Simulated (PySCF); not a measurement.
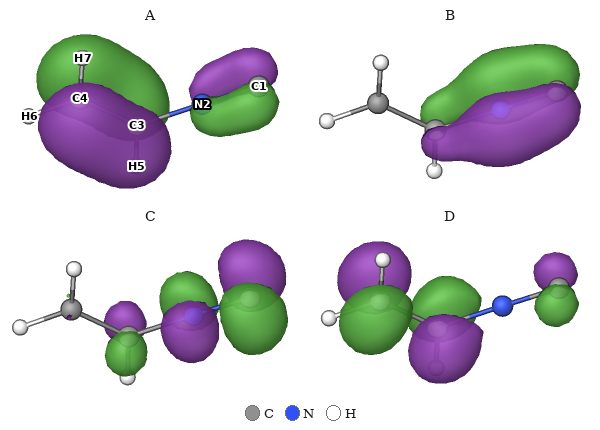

Figure. C$_{3}$H$_{3}$N, SMILES `[C-]#[N+]C=C`. Natural orbitals of the π active space, CASSCF(4,4), singlet state, in random order. The active space holds only one of the two perpendicular π systems.

Method: def2-SVPD basis; geometry: GFN2-xTB; program: PySCF. No frequency check shows the geometry to be a minimum.

The calculation's input:

```python
import numpy as np
from pyscf import gto, scf, dft, mcscf, mrpt
from pyscf.mcscf import avas

def solve(mol, dm0=None, hcore=None):
    mf = scf.ROHF(mol) if mol.spin else scf.RHF(mol)
    mf = mf.density_fit(auxbasis='def2-universal-jkfit')
    mf.conv_tol, mf.max_cycle = 1e-8, 80
    if hcore is not None:
        mf.get_hcore = lambda *args: hcore
    mf.kernel(dm0)
    if not mf.converged:
        mf = mf.newton().run(mf.mo_coeff, mf.mo_occ, max_cycle=30)
    assert mf.converged, 'SCF not converged'
    return mf

mol = gto.M(atom='''
C     -1.89424    -0.26831     0.00000
N     -0.77960     0.07895     0.00000
C      0.51026     0.49519     0.00000
C      1.53353    -0.34718     0.00000
H      0.62871     1.57178     0.00000
H      2.54700     0.01119     0.00000
H      1.38413    -1.41381     0.00000
''', basis='def2-svpd', charge=0, spin=0, verbose=4)
mf = solve(mol)
ncas, nel, orbs = avas.avas(mf, ['C 2pz', 'N 2pz'], threshold=0.5, openshell_option=3)
print('active space', nel, ncas)
assert 2 <= ncas <= 10, 'active space too large or empty'
mc = mcscf.CASSCF(mf, ncas, nel)
mc.natorb, mc.max_cycle_macro = True, 60
mc.fix_spin_(ss=mol.spin / 2 * (mol.spin / 2 + 1))
mc.kernel(orbs)
occ = mc.mo_occ[mc.ncore:mc.ncore + ncas]
print('natural occupations', occ.round(4))
e2 = mrpt.NEVPT(mc).kernel()
out = dict(c=mc.mo_coeff[:, mc.ncore:mc.ncore + ncas], occ=occ, e=mc.e_tot, e2=e2, ehf=mf.e_tot, ok=mc.converged, nel=nel, w0=abs(mc.ci).max() ** 2, dm=mc.make_rdm1())
# the other spin state at the same geometry
other = mol.copy().set(spin=2).build()
mo = scf.ROHF(other).density_fit(auxbasis='def2-universal-jkfit').run()
na = (nel + other.spin) // 2
m2 = mcscf.CASSCF(mo, ncas, (na, nel - na))
m2.natorb = True
m2.fix_spin_(ss=other.spin / 2 * (other.spin / 2 + 1))
m2.kernel(mc.mo_coeff)
e2o = mrpt.NEVPT(m2).kernel()
print('other state above this one / eV: CASSCF', (m2.e_tot - mc.e_tot) * 27.211386, 'NEVPT2', (m2.e_tot + e2o - mc.e_tot - e2) * 27.211386)
np.savez('result.npz', eo=m2.e_tot, e2o=e2o, oko=m2.converged, occo=m2.mo_occ[mc.ncore:mc.ncore + ncas], co=m2.mo_coeff[:, mc.ncore:mc.ncore + ncas], **out)
```

Command:

```sh
OMP_NUM_THREADS=1 python input.py
```

The run took 8.3 s on 1 thread of AMD EPYC 9R45 96-Core Processor (Zen 5), on a shared host, peak memory 0.25 GiB.

Which orbitals are strongly, which singly and which weakly occupied?

Strongly: B (1.96), A (1.91). Weakly: D (0.09), C (0.04). Broadly, orbitals with more nodes between bonded atoms hold fewer electrons.

How multiconfigurational is the state?

The leading determinant weighs 0.93; the effective number of unpaired electrons, Σ n²(2−n)², is 0.07; the most occupied of the weakly occupied orbitals holds 0.09 e, as in an ordinary closed-shell π system. The active space lowers the energy by 1.36 eV against Hartree–Fock.

Where does the lowest triplet lie relative to the singlet, at this geometry and within this active space?

4.18 eV above it by strongly contracted NEVPT2 (+4.03 eV by CASSCF); a small basis tends to put such gaps a few tenths of an eV too high. This is a vertical energy for π states alone; a state that uses lone pairs or σ orbitals may lie lower.
